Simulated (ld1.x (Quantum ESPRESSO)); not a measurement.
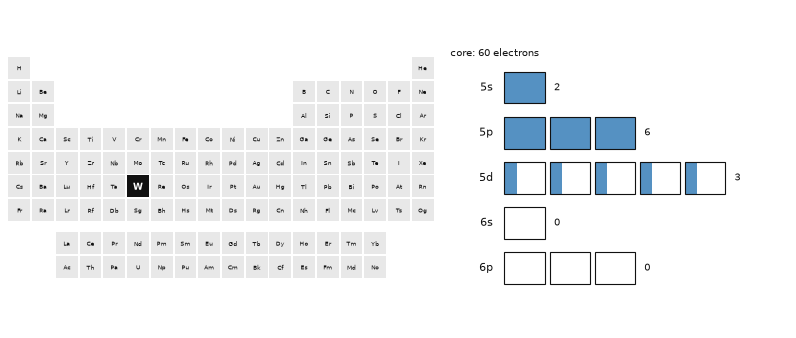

Fig. 1: Left, the place of tungsten in the periodic table; right, the valence shells of the reference configuration: a box for each of the 2l + 1 orbitals, shaded by the share of the shell that is filled, with the electron count at the right.

# Pseudopotential generation for W (part 1 of 2)

System: tungsten (W, Z = 74), core [Kr] 4d10 4f14, reference valence 5s2 5p6 5d3 6s0 6p0 (an ion of charge +3), valence charge 14.
Method: TM potential, PBE, scalar-relativistic, made with ld1.x (Quantum ESPRESSO) 7.5.

### Summary

- outcome: generated, with a ghost state
- cutoffs needed: 70 Ry and 110 Ry (the cutoffs, on a coarse ladder, from which the occupation-weighted sum of valence levels, in a spherical-Bessel basis at the reference potential, stays within 10 and 1 mRy of its value at 400 Ry); ghost states and empty shells don't enter this sum
- ghost test: ghost state below the valence levels: s at -1602.0 eV (spherical-Bessel basis up to 400 Ry, 20 bohr box)
- largest excitation error: -483 meV (all-electron minus pseudo) for 5s2 5p6 5d3 6s2 6p0, out of 7 test configurations
- range over which the phases arctan(r u′/u) at the test radius agree within 0.05 rad (a looser test near the poles than one of phase shifts): s: up to about -2.2 Ry; p: up to about -1.6 Ry; d: up to about 4.6 Ry
- hardware: 1 CPU thread, shared host
- wall time: 3.2 s

### Remarks

The potential has a bound ghost state, so it can't be used as it stands. An excitation error of 483 meV in its own tests makes this a poorly transferable potential. In the reference test the empty 6p level comes out at −1.570 Ry against −1.530 Ry all-electron.

### The input
```
 &input
   title='W', zed=74., rel=1, dft='PBE', iswitch=3,
   config='[Xe] 4f14 5d3 6s0 6p0',
   nld=3, rlderiv=2.05, eminld=-10.0, emaxld=5.0, deld=0.04
 /
 &inputp
   pseudotype=2, tm=.true., lloc=1,
   nlcc=.true., rcore=1.20,
   file_pseudopw='W.UPF', file_wfcaegen='ae.wfc', file_wfcncgen='nc.wfc', file_beta='beta', file_chi='chi'
 /
3
5S  1  0   2.00   0.00  1.50  1.50  0.0
5D  3  2   3.00   0.00  1.60  1.60  0.0
5P  2  1   6.00   0.00  1.90  1.90  0.0
 &test
   configts(1)='5s2 5p6 5d3 6s0 6p0'
 /
```

### Input of the test run
```
 &input
   title='W', zed=74., rel=1, dft='PBE', iswitch=2,
   config='[Xe] 4f14 5d3 6s0 6p0'
 /
 &test
   file_pseudo='W.UPF', nconf=8,
   configts(1)='5s2 5p6 5d3 6s0 6p0',
   configts(2)='5s2 5p6 5d4 6s2 6p0',
   configts(3)='5s2 5p6 5d4 6s1 6p0',
   configts(4)='5s2 5p6 5d4 6s0 6p0',
   configts(5)='5s2 5p6 5d4.5 6s1.5 6p0',
   configts(6)='5s2 5p6 5d3 6s2 6p1',
   configts(7)='5s2 5p6 5d5 6s1 6p0',
   configts(8)='5s2 5p6 5d3 6s2 6p0'
 /
```

Run as:
```bash
ld1.x < W.in > W.out
```

### The program's output
```
     Program LD1 v.7.5
     --------------------------- All-electron run ----------------------------

     W
     scalar relativistic calculation

     atomic number is 74.00
     dft =PBE   lsd =0 sic =0 latt =0  beta=0.20 tr2=1.0E-14
     Exchange-correlation= PBE
                           (   1   4   3   4   0   0   0)
     mesh =1273 r(mesh) =  99.08072 a.u. xmin = -7.00 dx = 0.01250
     1 Ry =  13.60569312 eV, c = 137.03599908

     n l     nl                  e(Ry)          e(Ha)          e(eV)
     1 0     1S 1( 2.00)     -5110.1823     -2555.0912    -69527.5724
     2 0     2S 1( 2.00)      -883.7693      -441.8846    -12024.2936
     2 1     2P 1( 6.00)      -773.0821      -386.5411    -10518.3180
     3 0     3S 1( 2.00)      -205.1831      -102.5916     -2791.6588
     3 1     3P 1( 6.00)      -172.4103       -86.2051     -2345.7614
     4 0     4S 1( 2.00)       -44.0260       -22.0130      -599.0049
     4 1     4P 1( 6.00)       -33.2783       -16.6391      -452.7742
     3 2     3D 1(10.00)      -134.7440       -67.3720     -1833.2861
     5 0     5S 1( 2.00)        -7.9350        -3.9675      -107.9615
     5 1     5P 1( 6.00)        -5.2791        -2.6395       -71.8252
     4 2     4D 1(10.00)       -19.6622        -9.8311      -267.5184
     4 3     4F 1(14.00)        -4.5759        -2.2880       -62.2585
     5 2     5D 1( 3.00)        -2.2864        -1.1432       -31.1079
     6 0     6S 1( 0.00)        -2.0819        -1.0409       -28.3251
     6 1     6P 1( 0.00)        -1.5302        -0.7651       -20.8191

     final scf error:  1.4E-15 reached in  25 iterations

     Etot =  -32281.365306 Ry,  -16140.682653 Ha, -439210.349951 eV

     Ekin =   35576.821973 Ry,   17788.410987 Ha,  484047.322063 eV
     Encl =  -79672.799058 Ry,  -39836.399529 Ha,-1084003.654232 eV
     Eh   =   12458.404978 Ry,    6229.202489 Ha,  169505.234936 eV
     Exc  =    -643.793200 Ry,    -321.896600 Ha,   -8759.252718 eV

     normalization and overlap integrals

     s(1S/1S) =  1.000000  <r> =   0.0183  <r2> =    0.0005  r(max) =   0.0115
     s(2S/2S) =  1.000000  <r> =   0.0776  <r2> =    0.0071  r(max) =   0.0653
     s(2P/2P) =  1.000000  <r> =   0.0694  <r2> =    0.0059  r(max) =   0.0541
     s(3S/3S) =  1.000000  <r> =   0.2010  <r2> =    0.0462  r(max) =   0.1842
     s(3P/3P) =  1.000000  <r> =   0.2013  <r2> =    0.0470  r(max) =   0.1842
     s(4S/4S) =  1.000000  <r> =   0.4495  <r2> =    0.2281  r(max) =   0.4204
     s(4P/4P) =  1.000000  <r> =   0.4780  <r2> =    0.2599  r(max) =   0.4419
     s(3D/3D) =  1.000000  <r> =   0.1824  <r2> =    0.0390  r(max) =   0.1490
     s(5S/5S) =  1.000000  <r> =   1.0637  <r2> =    1.2701  r(max) =   0.9593
     s(5P/5P) =  1.000000  <r> =   1.2357  <r2> =    1.7263  r(max) =   1.0870
     s(4D/4D) =  1.000000  <r> =   0.5113  <r2> =    0.3030  r(max) =   0.4531
     s(4F/4F) =  1.000000  <r> =   0.6064  <r2> =    0.4611  r(max) =   0.4310
     s(5D/5D) =  1.000000  <r> =   1.7558  <r2> =    3.5688  r(max) =   1.4311
     s(6S/6S) =  1.000000  <r> =   2.6082  <r2> =    7.5844  r(max) =   2.3595
     s(6P/6P) =  1.000000  <r> =   3.1514  <r2> =   11.0731  r(max) =   2.8819

     ------------------------ End of All-electron run ------------------------

     --------------------- Generating NC pseudopotential ---------------------

      Generating local pot.: lloc=1, matching radius rcloc =   1.9000

      Computing core charge for nlcc:

       r > 1.20 : true rho core
       r < 1.20 : rho core = a sin(br)/r    a=   5.68  b=   2.25

      Integrated core pseudo-charge :   3.94

      Wfc   5S  rcut= 1.486  Using Troullier-Martins method

      Wfc   5D  rcut= 1.601  Using Troullier-Martins method

     ------------------- End of pseudopotential generation -------------------

     --------------------------- All-electron run ----------------------------

     W
     scalar relativistic calculation

     atomic number is 74.00
     dft =PBE   lsd =0 sic =0 latt =0  beta=0.20 tr2=1.0E-14
     Exchange-correlation= PBE
                           (   1   4   3   4   0   0   0)
     mesh =1273 r(mesh) =  99.08072 a.u. xmin = -7.00 dx = 0.01250
     1 Ry =  13.60569312 eV, c = 137.03599908

     n l     nl                  e(Ry)          e(Ha)          e(eV)
     1 0     1S 1( 2.00)     -5110.1823     -2555.0912    -69527.5724
     2 0     2S 1( 2.00)      -883.7693      -441.8846    -12024.2936
     2 1     2P 1( 6.00)      -773.0821      -386.5411    -10518.3180
     3 0     3S 1( 2.00)      -205.1831      -102.5916     -2791.6588
     3 1     3P 1( 6.00)      -172.4103       -86.2051     -2345.7614
     4 0     4S 1( 2.00)       -44.0260       -22.0130      -599.0049
     4 1     4P 1( 6.00)       -33.2783       -16.6391      -452.7742
     3 2     3D 1(10.00)      -134.7440       -67.3720     -1833.2861
     5 0     5S 1( 2.00)        -7.9350        -3.9675      -107.9615
     5 1     5P 1( 6.00)        -5.2791        -2.6395       -71.8252
     4 2     4D 1(10.00)       -19.6622        -9.8311      -267.5184
     4 3     4F 1(14.00)        -4.5759        -2.2880       -62.2585
     5 2     5D 1( 3.00)        -2.2864        -1.1432       -31.1079
     6 0     6S 1( 0.00)        -2.0819        -1.0409       -28.3251
     6 1     6P 1( 0.00)        -1.5302        -0.7651       -20.8191

     final scf error:  1.4E-15 reached in  25 iterations

     Etot =  -32281.365306 Ry,  -16140.682653 Ha, -439210.349951 eV

     Ekin =   35576.821973 Ry,   17788.410987 Ha,  484047.322063 eV
     Encl =  -79672.799058 Ry,  -39836.399529 Ha,-1084003.654232 eV
     Eh   =   12458.404978 Ry,    6229.202489 Ha,  169505.234936 eV
     Exc  =    -643.793200 Ry,    -321.896600 Ha,   -8759.252718 eV

     normalization and overlap integrals

     s(1S/1S) =  1.000000  <r> =   0.0183  <r2> =    0.0005  r(max) =   0.0115
     s(2S/2S) =  1.000000  <r> =   0.0776  <r2> =    0.0071  r(max) =   0.0653
     s(2P/2P) =  1.000000  <r> =   0.0694  <r2> =    0.0059  r(max) =   0.0541
     s(3S/3S) =  1.000000  <r> =   0.2010  <r2> =    0.0462  r(max) =   0.1842
     s(3P/3P) =  1.000000  <r> =   0.2013  <r2> =    0.0470  r(max) =   0.1842
     s(4S/4S) =  1.000000  <r> =   0.4495  <r2> =    0.2281  r(max) =   0.4204
     s(4P/4P) =  1.000000  <r> =   0.4780  <r2> =    0.2599  r(max) =   0.4419
     s(3D/3D) =  1.000000  <r> =   0.1824  <r2> =    0.0390  r(max) =   0.1490
     s(5S/5S) =  1.000000  <r> =   1.0637  <r2> =    1.2701  r(max) =   0.9593
     s(5P/5P) =  1.000000  <r> =   1.2357  <r2> =    1.7263  r(max) =   1.0870
     s(4D/4D) =  1.000000  <r> =   0.5113  <r2> =    0.3030  r(max) =   0.4531
     s(4F/4F) =  1.000000  <r> =   0.6064  <r2> =    0.4611  r(max) =   0.4310
     s(5D/5D) =  1.000000  <r> =   1.7558  <r2> =    3.5688  r(max) =   1.4311
     s(6S/6S) =  1.000000  <r> =   2.6082  <r2> =    7.5844  r(max) =   2.3595
     s(6P/6P) =  1.000000  <r> =   3.1514  <r2> =   11.0731  r(max) =   2.8819

     ------------------------ End of All-electron run ------------------------

     Computing logarithmic derivative in   2.04358
     Computing logarithmic derivative in   2.04358
     Computing the partial wave expansion
     R is outside the sphere for l=    0 j= 0.00
       no projector for channel:   1
     R is outside the sphere for l=    2 j= 0.00

     ---------------------- Testing the pseudopotential ----------------------

     W
     scalar relativistic calculation

     atomic number is 74.00   valence charge is 14.00
     dft =PBE   lsd =0 sic =0 latt =0  beta=0.20 tr2=1.0E-14
     mesh =1273 r(mesh) =  99.08072 xmin = -7.00 dx = 0.01250

     n l     nl             e AE (Ry)        e PS (Ry)    De AE-PS (Ry)
     1 0     5S   1( 2.00)       -7.93503       -7.93503        0.00001
     2 1     5P   1( 6.00)       -5.27905       -5.27905        0.00000
     3 2     5D   1( 3.00)       -2.28639       -2.28639       -0.00000
     2 0     6S   1( 0.00)       -2.08186       -2.05441       -0.02745  !
     3 1     6P   1( 0.00)       -1.53018       -1.56960        0.03943  !

     eps = 4.1E-15  iter = 27

     Etot =  -32281.365306 Ry,  -16140.682653 Ha, -439210.349951 eV
     Etotps =  -138.419479 Ry,     -69.209739 Ha,   -1883.292952 eV

     Ekin =      38.291572 Ry,      19.145786 Ha,     520.983379 eV
     Encl =    -237.893394 Ry,    -118.946697 Ha,   -3236.704511 eV
     Ehrt =      81.839731 Ry,      40.919866 Ha,    1113.486272 eV
     Ecxc =     -20.933364 Ry,     -10.466682 Ha,    -284.812932 eV
     (Ecc =      -4.883473 Ry,      -2.441737 Ha,     -66.443040 eV)
     Epseu=       0.275976 Ry,       0.137988 Ha,       3.754840 eV

     ---------------------- End of pseudopotential test ----------------------
```

### Output of the test run (extracts)
```
     ---------------------- Testing the pseudopotential ----------------------

     W
     scalar relativistic calculation

     atomic number is 74.00   valence charge is 14.00
     dft =PBE   lsd =0 sic =0 latt =0  beta=0.20 tr2=1.0E-14
     mesh =1273 r(mesh) =  99.08072 xmin = -7.00 dx = 0.01250

     n l     nl             e AE (Ry)        e PS (Ry)    De AE-PS (Ry)
     1 0     5S   1( 2.00)       -7.93503       -7.93503        0.00001
     2 1     5P   1( 6.00)       -5.27905       -5.27905        0.00000
     3 2     5D   1( 3.00)       -2.28639       -2.28639       -0.00000
     2 0     6S   1( 0.00)       -2.08186       -2.05441       -0.02745  !
     3 1     6P   1( 0.00)       -1.53018       -1.56960        0.03943  !

     eps = 3.9E-15  iter = 27

     Etot =  -32281.365306 Ry,  -16140.682653 Ha, -439210.349951 eV
     Etotps =  -138.419479 Ry,     -69.209739 Ha,   -1883.292951 eV

     Ekin =      38.291572 Ry,      19.145786 Ha,     520.983380 eV
     Encl =    -237.893394 Ry,    -118.946697 Ha,   -3236.704511 eV
     Ehrt =      81.839731 Ry,      40.919866 Ha,    1113.486272 eV
     Ecxc =     -20.933364 Ry,     -10.466682 Ha,    -284.812932 eV
     (Ecc =      -4.883473 Ry,      -2.441737 Ha,     -66.443040 eV)
     Epseu=       0.275976 Ry,       0.137988 Ha,       3.754840 eV

     ---------------------- End of pseudopotential test ----------------------

     ---------------------- Testing the pseudopotential ----------------------

     W
     scalar relativistic calculation

     atomic number is 74.00   valence charge is 14.00
     dft =PBE   lsd =0 sic =0 latt =0  beta=0.20 tr2=1.0E-14
     mesh =1273 r(mesh) =  99.08072 xmin = -7.00 dx = 0.01250

     n l     nl             e AE (Ry)        e PS (Ry)    De AE-PS (Ry)
     1 0     5S   1( 2.00)       -5.81173       -5.82369        0.01196  !
     2 1     5P   1( 6.00)       -3.17526       -3.18668        0.01142  !
     3 2     5D   1( 4.00)       -0.32927       -0.33803        0.00876  !
     2 0     6S   1( 2.00)       -0.41988       -0.41276       -0.00711  !
     3 1     6P   1( 0.00)       -0.10005       -0.11219        0.01214  !

     eps = 1.5E-15  iter = 24

     Etot =  -32285.036163 Ry,  -16142.518081 Ha, -439260.294495 eV
     Etotps =  -142.065513 Ry,     -71.032757 Ha,   -1932.899778 eV
     dEtot_ae =      -3.670856 Ry
     dEtot_ps =      -3.646034 Ry,   Delta E=      -0.024822 Ry

     Ekin =      40.354021 Ry,      20.177011 Ha,     549.044432 eV
     Encl =    -267.625197 Ry,    -133.812599 Ha,   -3641.226302 eV
     Ehrt =     107.417765 Ry,      53.708882 Ha,    1461.493143 eV
     Ecxc =     -22.490105 Ry,     -11.245053 Ha,    -305.993468 eV
     (Ecc =      -4.883473 Ry,      -2.441737 Ha,     -66.443040 eV)
     Epseu=       0.278003 Ry,       0.139001 Ha,       3.782417 eV

     ---------------------- End of pseudopotential test ----------------------

     ---------------------- Testing the pseudopotential ----------------------

     W
     scalar relativistic calculation

     atomic number is 74.00   valence charge is 14.00
     dft =PBE   lsd =0 sic =0 latt =0  beta=0.20 tr2=1.0E-14
     mesh =1273 r(mesh) =  99.08072 xmin = -7.00 dx = 0.01250

     n l     nl             e AE (Ry)        e PS (Ry)    De AE-PS (Ry)
     1 0     5S   1( 2.00)       -6.36222       -6.36839        0.00617  !
     2 1     5P   1( 6.00)       -3.72754       -3.73332        0.00578  !
     3 2     5D   1( 4.00)       -0.86192       -0.86682        0.00490
     2 0     6S   1( 1.00)       -0.89530       -0.88313       -0.01216  !
     3 1     6P   1( 0.00)       -0.50053       -0.51892        0.01839  !

     eps = 7.7E-16  iter = 13

     Etot =  -32284.383265 Ry,  -16142.191633 Ha, -439251.411371 eV
     Etotps =  -141.421857 Ry,     -70.710928 Ha,   -1924.142386 eV
     dEtot_ae =      -3.017959 Ry
     dEtot_ps =      -3.002378 Ry,   Delta E=      -0.015581 Ry

     Ekin =      40.382665 Ry,      20.191332 Ha,     549.434143 eV
     Encl =    -260.099088 Ry,    -130.049544 Ha,   -3538.828370 eV
     Ehrt =     100.117434 Ry,      50.058717 Ha,    1362.167078 eV
     Ecxc =     -22.137341 Ry,     -11.068670 Ha,    -301.193862 eV
     (Ecc =      -4.883473 Ry,      -2.441737 Ha,     -66.443040 eV)
     Epseu=       0.314473 Ry,       0.157237 Ha,       4.278624 eV

     ---------------------- End of pseudopotential test ----------------------

     ---------------------- Testing the pseudopotential ----------------------

     W
     scalar relativistic calculation

     atomic number is 74.00   valence charge is 14.00
     dft =PBE   lsd =0 sic =0 latt =0  beta=0.20 tr2=1.0E-14
     mesh =1273 r(mesh) =  99.08072 xmin = -7.00 dx = 0.01250

     n l     nl             e AE (Ry)        e PS (Ry)    De AE-PS (Ry)
     1 0     5S   1( 2.00)       -6.99354       -6.99103       -0.00251
     2 1     5P   1( 6.00)       -4.35840       -4.35589       -0.00251
     3 2     5D   1( 4.00)       -1.46122       -1.46016       -0.00107
     2 0     6S   1( 0.00)       -1.41739       -1.39801       -0.01938  !
     3 1     6P   1( 0.00)       -0.95514       -0.97889        0.02376  !

     eps = 8.5E-15  iter = 19

     Etot =  -32283.230847 Ry,  -16141.615423 Ha, -439235.731921 eV
     Etotps =  -140.284633 Ry,     -70.142317 Ha,   -1908.669672 eV
     dEtot_ae =      -1.865540 Ry
     dEtot_ps =      -1.865155 Ry,   Delta E=      -0.000386 Ry

     Ekin =      40.204109 Ry,      20.102054 Ha,     547.004766 eV
     Encl =    -251.478607 Ry,    -125.739303 Ha,   -3421.540754 eV
     Ehrt =      92.390361 Ry,      46.195180 Ha,    1257.034897 eV
     Ecxc =     -21.758813 Ry,     -10.879407 Ha,    -296.043733 eV
     (Ecc =      -4.883473 Ry,      -2.441737 Ha,     -66.443040 eV)
     Epseu=       0.358317 Ry,       0.179158 Ha,       4.875151 eV

     ---------------------- End of pseudopotential test ----------------------

     ---------------------- Testing the pseudopotential ----------------------

     W
     scalar relativistic calculation

     atomic number is 74.00   valence charge is 14.00
     dft =PBE   lsd =0 sic =0 latt =0  beta=0.20 tr2=1.0E-14
     mesh =1273 r(mesh) =  99.08072 xmin = -7.00 dx = 0.01250

     n l     nl             e AE (Ry)        e PS (Ry)    De AE-PS (Ry)
     1 0     5S   1( 2.00)       -5.73699       -5.74428        0.00728  !
     2 1     5P   1( 6.00)       -3.10594       -3.11288        0.00694  !
     3 2     5D   1( 4.50)       -0.28400       -0.28977        0.00577  !
     2 0     6S   1( 1.50)       -0.39787       -0.39019       -0.00768  !
     3 1     6P   1( 0.00)       -0.09129       -0.10137        0.01008  !

     eps = 9.4E-15  iter = 30

     Etot =  -32284.985079 Ry,  -16142.492540 Ha, -439259.599471 eV
     Etotps =  -142.021594 Ry,     -71.010797 Ha,   -1932.302221 eV
     dEtot_ae =      -3.619773 Ry
     dEtot_ps =      -3.602115 Ry,   Delta E=      -0.017658 Ry

     Ekin =      40.838294 Ry,      20.419147 Ha,     555.633294 eV
     Encl =    -268.873207 Ry,    -134.436603 Ha,   -3658.206341 eV
     Ehrt =     108.295119 Ry,      54.147560 Ha,    1473.430161 eV
     Ecxc =     -22.603402 Ry,     -11.301701 Ha,    -307.534953 eV
     (Ecc =      -4.883473 Ry,      -2.441737 Ha,     -66.443040 eV)
     Epseu=       0.321602 Ry,       0.160801 Ha,       4.375618 eV

     ---------------------- End of pseudopotential test ----------------------

     ---------------------- Testing the pseudopotential ----------------------

     W
     scalar relativistic calculation

     atomic number is 74.00   valence charge is 14.00
     dft =PBE   lsd =0 sic =0 latt =0  beta=0.20 tr2=1.0E-14
     mesh =1273 r(mesh) =  99.08072 xmin = -7.00 dx = 0.01250

     n l     nl             e AE (Ry)        e PS (Ry)    De AE-PS (Ry)
     1 0     5S   1( 2.00)       -6.10223       -6.10243        0.00020
     2 1     5P   1( 6.00)       -3.45229       -3.45287        0.00058
     3 2     5D   1( 3.00)       -0.53871       -0.53821       -0.00050
     2 0     6S   1( 2.00)       -0.54475       -0.52671       -0.01805  !
     3 1     6P   1( 1.00)       -0.17498       -0.18620        0.01122  !

     eps = 5.7E-15  iter = 23

     Etot =  -32284.740861 Ry,  -16142.370430 Ha, -439256.276707 eV
     Etotps =  -141.777627 Ry,     -70.888814 Ha,   -1928.982889 eV
     dEtot_ae =      -3.375554 Ry
     dEtot_ps =      -3.358148 Ry,   Delta E=      -0.017406 Ry

     Ekin =      39.396831 Ry,      19.698415 Ha,     536.021187 eV
     Encl =    -263.429327 Ry,    -131.714663 Ha,   -3584.138577 eV
     Ehrt =     104.193381 Ry,      52.096690 Ha,    1417.623162 eV
     Ecxc =     -22.138070 Ry,     -11.069035 Ha,    -301.203782 eV
     (Ecc =      -4.883473 Ry,      -2.441737 Ha,     -66.443040 eV)
     Epseu=       0.199558 Ry,       0.099779 Ha,       2.715122 eV

     ---------------------- End of pseudopotential test ----------------------
```

(Continued in part 2.)
